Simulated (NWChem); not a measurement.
N₂O (charge +1): single-point calculation

N₂O, charge +1, multiplicity 2, computed with MP2/cc-pVTZ, UHF (NWChem 7.3.0).

The geometry is that of the parent species in another charge or spin state. The geometry comes from this level: PBE0-D4/def2-TZVP.

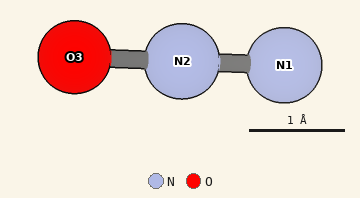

*The structure as given in the input (ball-and-stick view, seen at a tilt; atoms are numbered from 1 in the order of the input).*

Bond lengths as drawn: N–N 1.12 Å and N–O 1.17 Å.

**Input file**
```
start test
title "N2O"
memory 2200 mb
charge 1

geometry units angstrom noautosym nocenter noautoz
  load format xyz test.xyz
end

basis spherical bse
  * library cc-pVTZ
end

scf
  doublet
  uhf
  thresh 1e-08
  maxiter 80
  print low
end

mp2
  freeze core 3
  tight
end

task mp2 energy
```

**File test.xyz**
```
3
N2O
N     -0.511700     1.001300    -0.167900
N     -0.008400     0.016500    -0.002800
O      0.520100    -1.017800     0.170700
```

Run as:
```bash
nwchem test.nw > test.out
```

**Output**
```
Northwest Computational Chemistry Package (NWChem) 7.3.0
             --------------------------------------------------------

           Job information
           ---------------

    nwchem branch   = 7.3.0
    use scalapack   = T
    input           = test.nw
    prefix          = test.
    data base       = ./test.db
    status          = startup
    nproc           =        1

           Memory information
           ------------------

    heap     =     72089596 doubles =      550.0 Mbytes
    stack    =     72089601 doubles =      550.0 Mbytes
    global   =    144179200 doubles =     1100.0 Mbytes (distinct from heap & stack)
    total    =    288358397 doubles =     2200.0 Mbytes
    verify   = yes
    hardfail = no

           Directory information
           ---------------------

  0 permanent = .
  0 scratch   = .

                                NWChem Input Module
                                -------------------

                                        N2O
                                        ---

 Scaling coordinates for geometry "geometry" by  1.889725989
 (inverse scale =  0.529177249)

                             Geometry "geometry" -> ""
                             -------------------------

 Output coordinates in angstroms (scale by  1.889725989 to convert to a.u.)

  No.       Tag          Charge          X              Y              Z
 ---- ---------------- ---------- -------------- -------------- --------------
    1 N                    7.0000    -0.51170000     1.00130000    -0.16790000
    2 N                    7.0000    -0.00840000     0.01650000    -0.00280000
    3 O                    8.0000     0.52010000    -1.01780000     0.17070000

      Atomic Mass
      -----------

      N                 14.003070
      O                 15.994910

 Effective nuclear repulsion energy (a.u.)      61.3478661736

            Nuclear Dipole moment (a.u.)
            ----------------------------
        X                 Y               Z
 ---------------- ---------------- ----------------
     0.9828464867    -1.9233631112     0.3225762263

            XYZ format geometry
            -------------------
     3
 geometry
 N                    -0.51170000     1.00130000    -0.16790000
 N                    -0.00840000     0.01650000    -0.00280000
 O                     0.52010000    -1.01780000     0.17070000

 ==============================================================================
                                internuclear distances
 ------------------------------------------------------------------------------
       center one      |      center two      | atomic units |  angstroms
 ------------------------------------------------------------------------------
    2 N                |   1 N                |     2.11312  |     1.11821
    3 O                |   2 N                |     2.21927  |     1.17439
 ------------------------------------------------------------------------------
                         number of included internuclear distances:          2
 ==============================================================================

 ==============================================================================
                                 internuclear angles
 ------------------------------------------------------------------------------
        center 1       |       center 2       |       center 3       |  degrees
 ------------------------------------------------------------------------------
    1 N                |   2 N                |   3 O                |   179.99
 ------------------------------------------------------------------------------
                            number of included internuclear angles:          1
 ==============================================================================

 Summary of "ao basis" -> "" (spherical)
 ------------------------------------------------------------------------------
       Tag                 Description            Shells   Functions and Types
 ---------------- ------------------------------  ------  ---------------------
 *                          cc-pVTZ                   on all atoms

                      Basis "ao basis" -> "ao basis" (spherical)
                      -----
  [basis functions not shown]

 Summary of "ao basis" -> "ao basis" (spherical)
 ------------------------------------------------------------------------------
       Tag                 Description            Shells   Functions and Types
 ---------------- ------------------------------  ------  ---------------------
 N                          cc-pVTZ                 10       30   4s3p2d1f
 O                          cc-pVTZ                 10       30   4s3p2d1f

                                 NWChem SCF Module
                                 -----------------

                                        N2O

  ao basis        = "ao basis"
  functions       =    90
  atoms           =     3
  alpha electrons =    11
  beta  electrons =    10
  charge          =   1.00
  wavefunction    = UHF
  input vectors   = atomic
  output vectors  = ./test.movecs
  use symmetry    = F
  symmetry adapt  = F

 Forming initial guess at       0.1s

 Starting SCF solution at       0.6s

       Final UHF  results
       ------------------

         Total SCF energy =   -183.344350298289
      One electron energy =   -363.417156802777
      Two electron energy =    118.724940330934
 Nuclear repulsion energy =     61.347866173554

                       Sz =      0.5000
                 Sz(Sz+1) =      0.7500
                      S^2 =      0.9484

        Time for solution =     70.3s

                   NWChem MP2 Semi-direct Energy/Gradient Module
                   ---------------------------------------------

                                        N2O

  Basis functions       =     90
  Molecular orbitals    =     90
  Frozen core           =      3
  Frozen virtuals       =      0
  Active alpha occupied =      8
  Active beta occupied  =      7
  Active alpha virtual  =     79
  Active beta virtual   =     80
  Use MO symmetry       = F
  Use skeleton AO sym   = F

  AO/Fock/Back tols     =   1.0D-11  1.0D-11  1.0D-11

 GA uses MA = F    GA memory limited = T

 Available:
  local mem=  1.26D+08
 global mem=  1.44D+08
 local disk=  0.00D+00
   1 passes of   8:        5242880                      48111                   8813266.
   1 passes of   8: M    126153394           G      144163000           F     120910514.

 Semi-direct pass number   1 of   1  for UHF alpha       at       70.9s
 Done moints_semi at       73.8s
 Done maket at       74.0s
 Done multipass loop at       74.0s

 GA uses MA = F    GA memory limited = T

 Available:
  local mem=  1.26D+08
 global mem=  1.44D+08
 local disk=  0.00D+00
   1 passes of   7:        5242880                      44512                   7810810.
   1 passes of   7: M    126153394           G      144163000           F     120910514.

 Semi-direct pass number   1 of   1  for UHF beta        at       74.0s
 Done moints_semi at       76.8s
 Done maket at       76.9s
 Done multipass loop at       76.9s

          -------------------------------------------
          SCF energy                -183.344350298289
          Correlation energy          -0.537738945634
          Singlet pairs                0.000000000000
          Triplet pairs                0.000000000000
          Total MP2 energy          -183.882089243923
          -------------------------------------------

          ---------------------------------------------------
                    Spin Component Scaled (SCS) MP2
          Same spin pairs                     -0.142520950939
          Same spin scaling factor             0.333333333333
          Opposite spin pairs                 -0.395217994695
          Opposite spin scaling fact.          1.200000000000
          SCS-MP2 correlation energy          -0.521768577281
          Total SCS-MP2 energy              -183.866118875570
          ---------------------------------------------------

 -----------------------
 Task  times  cpu:       76.9s     wall:       76.9s
 Total times  cpu:       76.9s     wall:       76.9s
```

**Results in brief**

- outcome: converged
- total energy: −183.882089 hartree
- SCF energy: −183.344350 hartree
- correlation energy: −0.537739 hartree
- basis functions: 90
- ⟨S²⟩: 0.948
- hardware: 1 thread of Intel Xeon @ 2.50GHz (Skylake/Cascade Lake), 64 GiB of memory available, shared host
- wall time: 78 s
- peak memory: 0.2 GiB

**Remarks**

⟨S²⟩ is 0.95 against 0.75 for a pure state: the solution is spin-contaminated.
